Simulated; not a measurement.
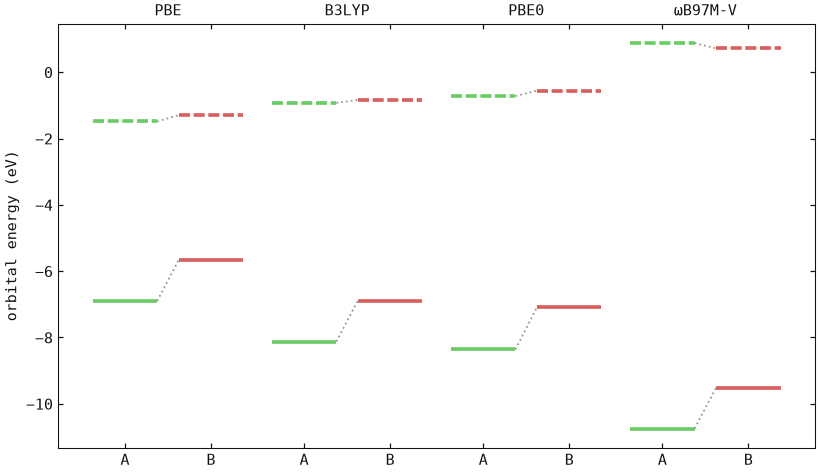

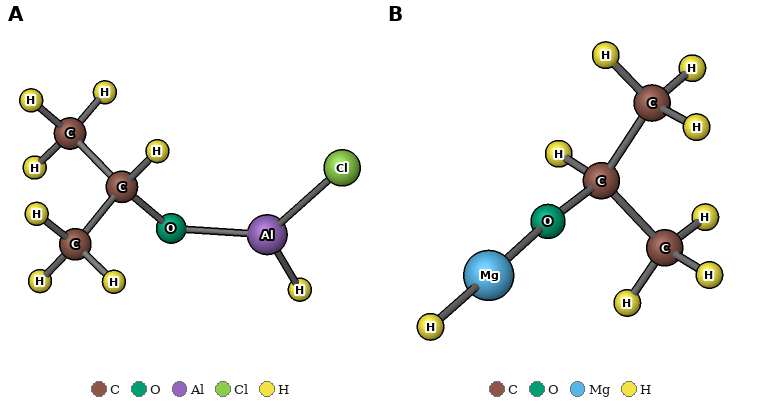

One change: A, C₃H₈AlClO (SMILES CC(C)[O][AlH][Cl]), becomes B, C₃H₈MgO (SMILES CC(C)[O][MgH]). AlHCl (bound through Al) on O is replaced by MgH. HOMO (solid) and LUMO (dashed) computed in def2-TZVPP at PBE0-D4/def2-TZVP geometries, both minima by their frequencies, gas phase. Empty levels above zero depend strongly on the basis.

What does the change do to HOMO and LUMO?

Answer. PBE: the HOMO rises by 1.24 eV, the LUMO rises by 0.19 eV, and the separation goes from 5.41 to 4.37 eV. B3LYP: the HOMO rises by 1.23 eV, the LUMO rises by 0.09 eV, and the separation goes from 7.20 to 6.05 eV. PBE0: the HOMO rises by 1.27 eV, the LUMO rises by 0.16 eV, and the separation goes from 7.64 to 6.53 eV. ωB97M-V: the HOMO rises by 1.23 eV, the LUMO falls by 0.16 eV, and the separation goes from 11.63 to 10.24 eV.

Do the functionals agree on the effect?

Answer. Not on every direction; the HOMO shift lies between 1.23 and 1.27 eV and the LUMO shift between −0.16 and 0.19 eV, while the separations themselves differ by up to 6.2 eV between functionals.

Caveats: one conformer of each flexible molecule.
